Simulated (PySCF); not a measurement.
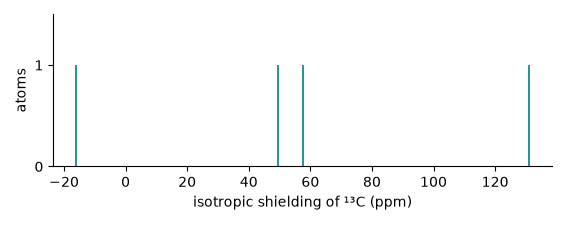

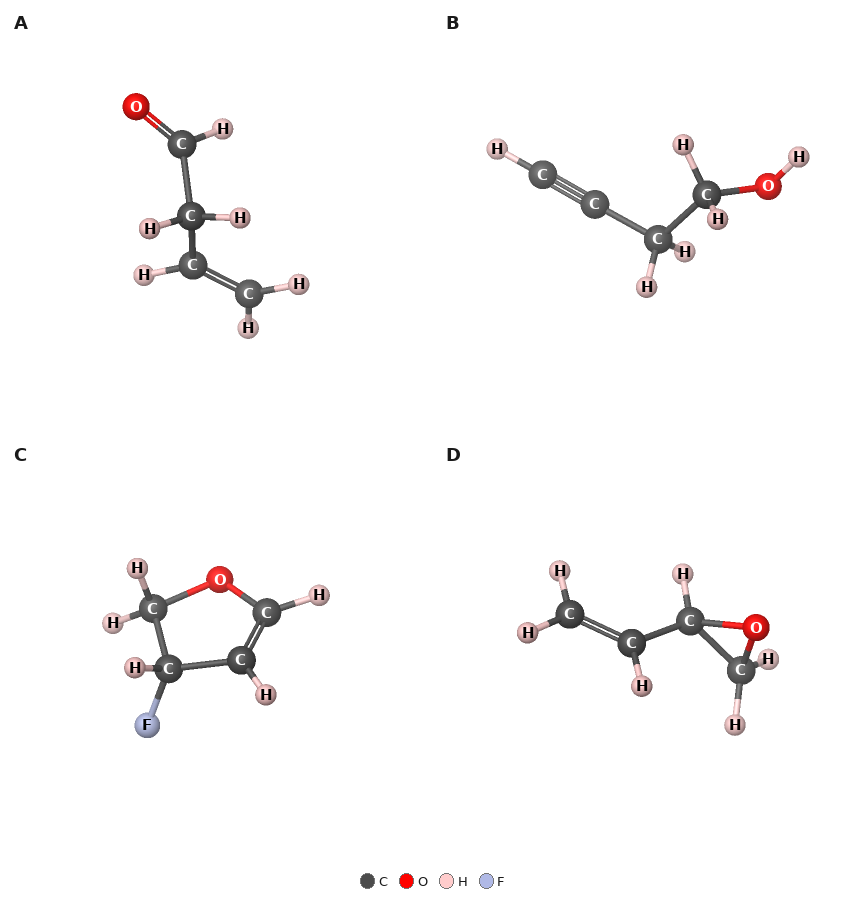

The sticks are computed shieldings of one of the molecules, for one fixed geometry (GFN2-xTB) with near-equal lines merged to their mean. Low shielding means a high chemical shift. Method: GIAO PBE0/pcSseg-1 NMR shielding, non-relativistic, gas phase (PySCF 2.14.0).

Which molecule gives this pattern?

Answer. A, `C=CCC=O`. Its 4 C atoms give lines at −16.2, 49.5, 57.5, 131.0 ppm.

Timing: 4 timed runs behind this (PBE0/pcSseg-1 NMR shielding; inputs of 11 atoms) needed 7.2 to 11 s of wall time each, on one thread (processor not recorded).
